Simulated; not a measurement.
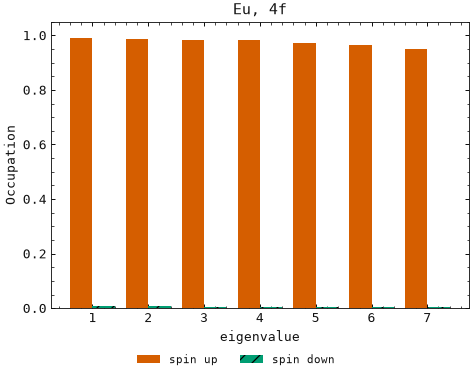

Eigenvalues of the local occupation matrix of the f shell (Löwdin-orthogonalised atomic projectors).

The material is EuAg, space group Pnma, 8 atoms in the cell.

Computed with an electronic-structure code: DFT PBE, scalar-relativistic, plane waves, PAW, spin-polarised, 2×4×4 k mesh.

Q: How many states of the shell are filled, counting eigenvalues over 0.6?

A: Counting eigenvalues over 0.6 as filled, Eu has 7 filled f states (f⁷), 7 up and 0 down; the eigenvalues sum to 6.9.

The run may have settled in a state above the lowest, so this need not be the ground state. The atoms aren't at rest in this cell (largest force 3.1 eV/Å), so the relaxed material can differ. The k mesh is coarse for this system. The cell is at 14 GPa in this functional. Spin-orbit coupling is left out, which matters for Eu. Open shells can settle in several states, and this one need not be the lowest.

Time and hardware: the PBE single point behind this (8 atoms in its input) took 18 s (wall time) on 8 threads of Arm Neoverse V2, with a peak memory of 1.6 GiB. The host was shared, and the program was a development build.
